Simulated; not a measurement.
C2H4O3Ti

Input file:

```
crystal:
  periodic: [false, false, false]
  atoms:
    - {symbol: C, position_ang: [1.338363, -1.733180, -1.501019]}
    - {symbol: C, position_ang: [0.776925, -0.908739, -0.789518]}
    - {symbol: O, position_ang: [-0.379816, -0.322369, 1.973039]}
    - {symbol: O, position_ang: [-1.683768, 0.842480, -0.412203]}
    - {symbol: O, position_ang: [0.852527, 1.899336, 0.579749]}
    - {symbol: Ti, position_ang: [-0.169342, 0.460614, 0.402719]}
    - {symbol: H, position_ang: [1.836305, -2.454705, -2.125838]}
    - {symbol: H, position_ang: [-0.723643, -1.170984, 2.266370]}
    - {symbol: H, position_ang: [-2.617579, 0.623909, -0.454740]}
    - {symbol: H, position_ang: [0.853029, 2.712339, 0.064439]}
basis:
  gaussian: {orbitals: def2-SVPD}
hamiltonian: {xc: {name: PBE0}}
output: {forces: true, orbitals: {seedname: orbitals}}
```

Run with:

```sh
dft run input.yaml --threads 2 --pin off --max-ram 5220MiB --events-out events.jsonl --progress --plain --runs-dir runs
```

Geometry: PBE0-D4/def2-SVP.

Level of theory: isolated molecule in a Gaussian basis; Kohn-Sham density functional theory, functional PBE0.

### Predict the electron density and electron localisation function between the atoms.

C–C (1.23 Å): ρ is about 2.6 e/Å³ halfway; the ELF peaks at about 0.85 between the atoms: a multiple bond.
Ti–O (1.77 Å): ρ at the midpoint is about 1.1 e/Å³; the ELF peaks at about 0.85 in the valence shell of O, 0.5 Å from its nucleus, and drops to about 0.25 between the two atoms.
C–Ti (2.05 Å): the density is about 0.73 e/Å³ at the midpoint; the ELF peaks at about 0.95 in the valence shell of C, 0.7 Å from its nucleus, and is about 0.45 at the midpoint.
C–H (1.08 Å): ρ is about 2 e/Å³ halfway; the ELF climbs to about 1 towards the hydrogen, as it does in any bond to H: a covalent bond by its length.

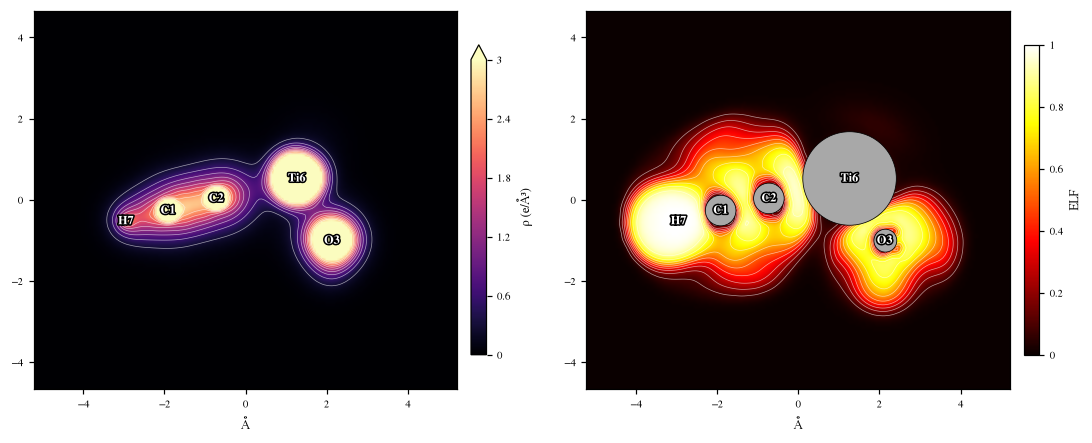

Computed electron density and electron localisation function on the plane of atoms C2, Ti6 and O3, in this order. Grey discs cover the atomic cores in the ELF map. 

Cost: the run behind this (10 atoms in its input) took 4.8 s of wall time on 2 threads of Intel Xeon 6975P-C (Granite Rapids). The host was shared with other jobs. The program was a development build.
